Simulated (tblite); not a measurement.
Run report: C6H7FSi, geometry relaxation (part 1 of 3)

C6H7FSi, SMILES FCC#CC1=CC[SiH2]1, computed with GFN2-xTB geometry optimisation, gas phase (tblite 0.8.0).

It belongs to a series of runs on one base structure; here: H on C replaced by CH2F.

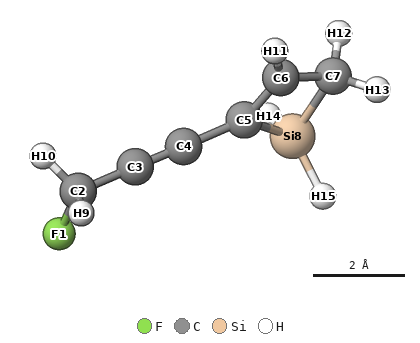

**Figure 1.** The input geometry (ball-and-stick view, seen at a tilt; atoms are numbered from 1 in the order of the input). Bond lengths as drawn: C–C 1.21 to 1.54 Å, C–F 1.37 Å, C–H 1.09 to 1.11 Å, C–Si 1.85 to 1.89 Å and H–Si 1.49 Å.

**Input file**
```
{"job": {"kind": "relax", "xc": "GFN2-xTB", "basis": "xTB"}, "charge": 0, "multiplicity": 1}
F      3.917300    -1.560700    -0.123800
C      3.589800    -0.271600     0.198000
C      2.154100    -0.125200     0.143200
C      0.952300     0.018600     0.077100
C     -0.577100     0.183200     0.024500
C     -1.374400     1.253800     0.249700
C     -2.766400     0.662600    -0.022600
Si    -1.936300    -0.987800    -0.408600
H      4.109600     0.384500    -0.494200
H      3.969900    -0.086500     1.219400
H     -1.105400     2.270100     0.552400
H     -3.444200     0.617000     0.844800
H     -3.315200     1.093900    -0.854700
H     -2.178400    -2.063700     0.589000
H     -1.999900    -1.380200    -1.843500
```

The first line tells a small driver script what to run in tblite; the rest is the geometry in Å.

Machine: 1 CPU thread, shared host.

Launch command:
```bash
OMP_NUM_THREADS=1 python <driver script> task.json out
```

**Log**
```
step      E/eV     max force
  0    -618.63037    4.060
  1    -618.90307    1.990
  2    -618.94488    2.904
  3    -619.00166    1.240
  4    -619.03571    0.703
  5    -619.06860    0.362
  6    -619.08699    0.298
  7    -619.09660    0.228
  8    -619.10642    0.196
  9    -619.11251    0.203
 10    -619.11583    0.144
 11    -619.11795    0.111
 12    -619.12000    0.107
 13    -619.12197    0.111
 14    -619.12354    0.098
 15    -619.12452    0.084
 16    -619.12507    0.059
 17    -619.12545    0.055
 18    -619.12573    0.049
 19    -619.12595    0.045
 20    -619.12610    0.029
 21    -619.12620    0.033
 22    -619.12626    0.028
 23    -619.12631    0.020
 24    -619.12635    0.014
 25    -619.12638    0.012
 26    -619.12640    0.014
 27    -619.12644    0.016
 28    -619.12647    0.014
 29    -619.12651    0.016
 30    -619.12654    0.012
 31    -619.12657    0.011
 32    -619.12659    0.012
 33    -619.12661    0.011
 34    -619.12663    0.011
 35    -619.12665    0.009
```

**Trajectory as extended XYZ (Å, eV, eV/Å), 36 frames, from step=0 to step=35**
```
15
Properties=species:S:1:pos:R:3:forces:R:3 step=0 energy=-618.63037
F     3.9173   -1.5607   -0.1238    0.3700  -0.3890  -0.1130
C     3.5898   -0.2716    0.1980   -0.1680  -0.1410   0.5190
C     2.1541   -0.1252    0.1432   -1.3430   0.5780  -0.0500
C     0.9523    0.0186    0.0771   -2.5460   0.5970   0.0870
C    -0.5771    0.1832    0.0245    4.0030   0.5770   0.3520
C    -1.3744    1.2538    0.2497    0.0220  -0.6130  -0.1440
C    -2.7664    0.6626   -0.0226   -0.0440   0.4310   0.5360
Si   -1.9363   -0.9878   -0.4086   -0.3580  -1.6560  -0.5340
H     4.1096    0.3845   -0.4942    0.0420   0.1870  -0.3170
H     3.9699   -0.0865    1.2194   -0.1190  -0.0620  -0.1190
H    -1.1054    2.2701    0.5524   -0.2630  -0.4820  -0.1670
H    -3.4442    0.6170    0.8448    0.3150   0.3990  -0.2240
H    -3.3152    1.0939   -0.8547    0.0680   0.3640   0.0920
H    -2.1784   -2.0637    0.5890    0.0360   0.2310  -0.4050
H    -1.9999   -1.3802   -1.8435   -0.0130  -0.0200   0.4890
15
Properties=species:S:1:pos:R:3:forces:R:3 step=1 energy=-618.90307
F     3.9226   -1.5663   -0.1254    0.2320  -0.1400  -0.0220
C     3.5874   -0.2736    0.2054   -0.6150  -0.0510  -0.0340
C     2.1349   -0.1169    0.1425   -1.9070   0.5670  -0.0590
C     0.9160    0.0272    0.0783    0.4390   0.3430   0.2180
C    -0.5199    0.1914    0.0295    0.5570   0.3980   0.0600
C    -1.3741    1.2451    0.2477    0.6800  -0.9230  -0.1590
C    -2.7670    0.6688   -0.0149    0.4800  -0.1500   0.0140
Si   -1.9414   -1.0115   -0.4162    0.3900  -0.1080  -0.0190
H     4.1102    0.3871   -0.4987   -0.1400  -0.0190  -0.0770
H     3.9682   -0.0874    1.2177   -0.0920  -0.0540   0.0480
H    -1.1092    2.2632    0.5500   -0.2700  -0.4450  -0.1550
H    -3.4396    0.6227    0.8416    0.1450   0.3840   0.0440
H    -3.3143    1.0991   -0.8533    0.1340   0.3220   0.1680
H    -2.1779   -2.0604    0.5832   -0.0050  -0.0020  -0.2250
H    -2.0001   -1.3805   -1.8365   -0.0250  -0.1220   0.1970
15
Properties=species:S:1:pos:R:3:forces:R:3 step=2 energy=-618.94488
F     3.9284   -1.5706   -0.1263   -0.0210   0.1600   0.0550
C     3.5757   -0.2752    0.2072   -0.9520   0.0170  -0.2250
C     2.0949   -0.1042    0.1412    2.8960  -0.1250   0.1680
C     0.9121    0.0360    0.0826   -2.3460   0.6980   0.0520
C    -0.4916    0.2011    0.0322   -0.6620  -0.2370  -0.1760
C    -1.3619    1.2259    0.2442    0.4160  -0.1120   0.0340
C    -2.7587    0.6681   -0.0122    0.4540  -0.3230  -0.1790
Si   -1.9362   -1.0210   -0.4190    0.5730   0.3390   0.1400
H     4.1079    0.3877   -0.5015   -0.3410  -0.1540   0.0830
H     3.9660   -0.0887    1.2180   -0.2180  -0.0650  -0.0270
H    -1.1152    2.2531    0.5465   -0.2270  -0.5030  -0.1630
H    -3.4356    0.6314    0.8413    0.1950   0.3450   0.0740
H    -3.3116    1.1065   -0.8499    0.2610   0.2410   0.2510
H    -2.1779   -2.0594    0.5774   -0.0110  -0.1150  -0.1190
H    -2.0006   -1.3827   -1.8308   -0.0160  -0.1660   0.0320
15
Properties=species:S:1:pos:R:3:forces:R:3 step=3 energy=-619.00166
F     3.9307   -1.5707   -0.1260   -0.0890   0.1600   0.0460
C     3.5608   -0.2756    0.2051   -0.2950   0.0500  -0.0960
C     2.1028   -0.0996    0.1422   -0.4210   0.2100   0.0010
C     0.8923    0.0462    0.0852    1.2070   0.2130   0.1850
C    -0.4894    0.2031    0.0314   -0.6880  -0.6230  -0.2600
C    -1.3516    1.2156    0.2429   -0.2200   0.4720   0.1290
C    -2.7499    0.6640   -0.0133    0.2410  -0.2160  -0.1070
Si   -1.9274   -1.0201   -0.4183    0.4330   0.1880   0.0890
H     4.1034    0.3862   -0.5017   -0.3770  -0.1740   0.1100
H     3.9630   -0.0898    1.2181   -0.2820  -0.0750  -0.1390
H    -1.1201    2.2438    0.5434   -0.1400  -0.4200  -0.1290
H    -3.4322    0.6386    0.8423    0.2950   0.3000  -0.0060
H    -3.3078    1.1121   -0.8459    0.3240   0.1860   0.2630
H    -2.1780   -2.0603    0.5738    0.0090  -0.1120  -0.1060
H    -2.0010   -1.3855   -1.8283    0.0040  -0.1600   0.0190
15
Properties=species:S:1:pos:R:3:forces:R:3 step=4 energy=-619.03571
F     3.9296   -1.5682   -0.1253   -0.1100   0.0970   0.0210
C     3.5533   -0.2750    0.2034    0.0210   0.0200   0.0160
C     2.1070   -0.0968    0.1428   -0.6700   0.2130  -0.0180
C     0.8983    0.0520    0.0880    0.6420   0.1900   0.1300
C    -0.4985    0.1942    0.0274   -0.1390  -0.1450  -0.0770
C    -1.3531    1.2213    0.2447   -0.0810  -0.2620  -0.0740
C    -2.7451    0.6602   -0.0151    0.1080  -0.0450   0.0090
Si   -1.9198   -1.0175   -0.4169    0.2620  -0.0570   0.0000
H     4.0971    0.3834   -0.5002   -0.3200  -0.0970   0.0390
H     3.9583   -0.0911    1.2161   -0.2760  -0.0570  -0.1240
H    -1.1229    2.2359    0.5409   -0.0470  -0.0590  -0.0210
H    -3.4273    0.6441    0.8423    0.2970   0.2530  -0.0250
H    -3.3024    1.1157   -0.8414    0.2850   0.1750   0.1890
H    -2.1779   -2.0621    0.5717    0.0190  -0.0810  -0.1210
H    -2.0011   -1.3882   -1.8276    0.0110  -0.1430   0.0540
15
Properties=species:S:1:pos:R:3:forces:R:3 step=5 energy=-619.06860
F     3.9279   -1.5646   -0.1243   -0.1900   0.0390  -0.0030
C     3.5401   -0.2744    0.2022    0.2050  -0.0100   0.0690
C     2.1012   -0.0873    0.1435   -0.2340   0.0760  -0.0060
C     0.8997    0.0673    0.0942   -0.0030   0.1320   0.0440
C    -0.5010    0.1858    0.0228    0.2390   0.0800   0.0390
C    -1.3510    1.2138    0.2435   -0.0860  -0.3340  -0.1100
C    -2.7348    0.6550   -0.0159   -0.0550   0.0210   0.0510
Si   -1.9042   -1.0189   -0.4164   -0.0050  -0.2560  -0.0780
H     4.0828    0.3786   -0.4986   -0.2330   0.0230  -0.0570
H     3.9467   -0.0941    1.2115   -0.2440  -0.0120  -0.0250
H    -1.1290    2.2233    0.5368    0.0470   0.1590   0.0510
H    -3.4146    0.6582    0.8418    0.2590   0.1590   0.0250
H    -3.2899    1.1257   -0.8315    0.2380   0.1440   0.0640
H    -2.1774   -2.0654    0.5649    0.0330  -0.0880  -0.0920
H    -2.0010   -1.3950   -1.8238    0.0270  -0.1340   0.0290
15
Properties=species:S:1:pos:R:3:forces:R:3 step=6 energy=-619.08699
F     3.9235   -1.5615   -0.1236   -0.2310  -0.0300  -0.0240
C     3.5308   -0.2744    0.2021    0.1610  -0.0070   0.0500
C     2.0945   -0.0781    0.1440    0.1660  -0.0460   0.0070
C     0.8980    0.0826    0.1001   -0.2020   0.0550  -0.0100
C    -0.4975    0.1805    0.0198    0.1730   0.1610   0.0770
C    -1.3499    1.2033    0.2412   -0.0050  -0.1300  -0.0560
C    -2.7267    0.6504   -0.0160   -0.1040  -0.0130   0.0240
Si   -1.8918   -1.0250   -0.4175   -0.1580  -0.2380  -0.0840
H     4.0673    0.3756   -0.4989   -0.1310   0.1200  -0.1280
H     3.9332   -0.0966    1.2081   -0.1690   0.0320   0.1040
H    -1.1337    2.2142    0.5338    0.0830   0.1710   0.0610
H    -3.3998    0.6729    0.8424    0.1720   0.0710   0.1090
H    -3.2755    1.1369   -0.8225    0.1710   0.1160  -0.0540
H    -2.1764   -2.0697    0.5576    0.0360  -0.1260  -0.0380
H    -2.0006   -1.4030   -1.8202    0.0370  -0.1380  -0.0360
15
Properties=species:S:1:pos:R:3:forces:R:3 step=7 energy=-619.09660
F     3.9170   -1.5604   -0.1237   -0.2140  -0.0700  -0.0330
C     3.5277   -0.2743    0.2026    0.0680   0.0170   0.0120
C     2.0924   -0.0738    0.1444    0.2040  -0.0770   0.0100
C     0.8972    0.0917    0.1034   -0.1380   0.0000  -0.0280
C    -0.4947    0.1794    0.0190    0.0890   0.0790   0.0530
C    -1.3492    1.1971    0.2395    0.0180   0.0920   0.0090
C    -2.7236    0.6470   -0.0160   -0.0520  -0.0250  -0.0050
Si   -1.8874   -1.0315   -0.4192   -0.1670  -0.1150  -0.0490
H     4.0566    0.3759   -0.5011   -0.0600   0.1430  -0.1350
H     3.9230   -0.0974    1.2083   -0.0970   0.0510   0.1630
H    -1.1349    2.2113    0.5330    0.0730   0.0900   0.0380
H    -3.3889    0.6821    0.8449    0.0940   0.0220   0.1520
H    -3.2647    1.1451   -0.8185    0.1110   0.0900  -0.1070
H    -2.1752   -2.0745    0.5531    0.0320  -0.1550  -0.0010
H    -1.9996   -1.4099   -1.8190    0.0380  -0.1420  -0.0810
15
Properties=species:S:1:pos:R:3:forces:R:3 step=8 energy=-619.10642
F     3.9056   -1.5606   -0.1244   -0.1580  -0.0790  -0.0320
C     3.5265   -0.2737    0.2032   -0.0470   0.0510  -0.0190
C     2.0921   -0.0709    0.1449    0.1030  -0.0660   0.0110
C     0.8974    0.1004    0.1062    0.0030  -0.0610  -0.0370
C    -0.4916    0.1791    0.0191   -0.0730   0.0130   0.0210
C    -1.3487    1.1937    0.2381    0.0810   0.1730   0.0450
C    -2.7215    0.6431   -0.0163    0.0230   0.0250  -0.0110
Si   -1.8863   -1.0397   -0.4217   -0.1050   0.0500   0.0040
H     4.0442    0.3793   -0.5062    0.0120   0.1160  -0.0920
H     3.9105   -0.0971    1.2120   -0.0120   0.0530   0.1520
H    -1.1346    2.2104    0.5330    0.0510   0.0110   0.0140
H    -3.3758    0.6919    0.8508    0.0170  -0.0240   0.1390
H    -3.2512    1.1552   -0.8168    0.0400   0.0390  -0.1150
H    -2.1733   -2.0830    0.5487    0.0280  -0.1650   0.0200
H    -1.9978   -1.4202   -1.8199    0.0360  -0.1360  -0.1010
15
Properties=species:S:1:pos:R:3:forces:R:3 step=9 energy=-619.11251
F     3.8945   -1.5622   -0.1255   -0.0960  -0.0370  -0.0180
C     3.5269   -0.2722    0.2035   -0.0950   0.0580  -0.0200
C     2.0934   -0.0709    0.1454   -0.0260  -0.0230   0.0110
C     0.8987    0.1037    0.1069    0.0130  -0.0830  -0.0390
C    -0.4913    0.1799    0.0199   -0.0570  -0.0650  -0.0070
C    -1.3475    1.1941    0.2378    0.0750   0.1800   0.0560
C    -2.7207    0.6419   -0.0164    0.0710   0.0900   0.0070
Si   -1.8886   -1.0443   -0.4234   -0.0390   0.1170   0.0290
H     4.0367    0.3839   -0.5113    0.0430   0.0520  -0.0210
H     3.9022   -0.0957    1.2174    0.0330   0.0370   0.0690
H    -1.1325    2.2119    0.5339    0.0330  -0.0360  -0.0040
H    -3.3670    0.6971    0.8572   -0.0140  -0.0400   0.0760
H    -3.2418    1.1620   -0.8184   -0.0030  -0.0040  -0.0740
H    -2.1715   -2.0918    0.5465    0.0290  -0.1300  -0.0010
H    -1.9959   -1.4294   -1.8228    0.0340  -0.1150  -0.0630
15
Properties=species:S:1:pos:R:3:forces:R:3 step=10 energy=-619.11583
F     3.8866   -1.5637   -0.1265   -0.0570   0.0210  -0.0010
C     3.5270   -0.2704    0.2036   -0.0920   0.0430  -0.0060
C     2.0938   -0.0719    0.1458   -0.0840   0.0150   0.0100
C     0.8990    0.1029    0.1061    0.0120  -0.0840  -0.0330
C    -0.4915    0.1799    0.0207   -0.0910  -0.0400  -0.0120
C    -1.3458    1.1973    0.2384    0.0830   0.0420   0.0240
C    -2.7200    0.6437   -0.0160    0.0750   0.1200   0.0270
Si   -1.8917   -1.0450   -0.4239    0.0030   0.1000   0.0290
H     4.0342    0.3877   -0.5145    0.0370  -0.0080   0.0380
H     3.8989   -0.0940    1.2215    0.0380   0.0170  -0.0240
H    -1.1302    2.2136    0.5348    0.0360  -0.0090   0.0020
H    -3.3631    0.6981    0.8620   -0.0100  -0.0300   0.0060
H    -3.2375    1.1649   -0.8212   -0.0160  -0.0240  -0.0200
H    -2.1699   -2.0988    0.5456    0.0340  -0.0750  -0.0400
H    -1.9941   -1.4362   -1.8256    0.0320  -0.0880   0.0000
15
Properties=species:S:1:pos:R:3:forces:R:3 step=11 energy=-619.11795
F     3.8809   -1.5643   -0.1271   -0.0350   0.0570   0.0090
C     3.5260   -0.2686    0.2037   -0.0560   0.0200   0.0050
C     2.0933   -0.0727    0.1462   -0.0920   0.0420   0.0100
C     0.8985    0.1002    0.1046   -0.0480  -0.0690  -0.0270
C    -0.4932    0.1797    0.0211   -0.0080  -0.0510  -0.0160
C    -1.3434    1.1998    0.2391    0.0330   0.0060   0.0120
C    -2.7187    0.6473   -0.0152    0.0490   0.0950   0.0290
Si   -1.8942   -1.0436   -0.4238    0.0070   0.0410   0.0130
H     4.0341    0.3898   -0.5155    0.0190  -0.0400   0.0670
H     3.8982   -0.0927    1.2234    0.0280   0.0040  -0.0770
H    -1.1277    2.2152    0.5356    0.0480   0.0100   0.0070
H    -3.3616    0.6976    0.8647    0.0020  -0.0070  -0.0370
H    -3.2358    1.1656   -0.8236   -0.0140  -0.0220   0.0210
H    -2.1683   -2.1040    0.5445    0.0380  -0.0250  -0.0740
H    -1.9925   -1.4414   -1.8272    0.0300  -0.0620   0.0560
```

The GFN2-xTB geometry optimisation behind this (15 atoms in its input) took 0.38 s of wall time on one thread of Arm Neoverse N1, with a peak memory of 0.18 GiB. The machine was shared, so the time is rough.
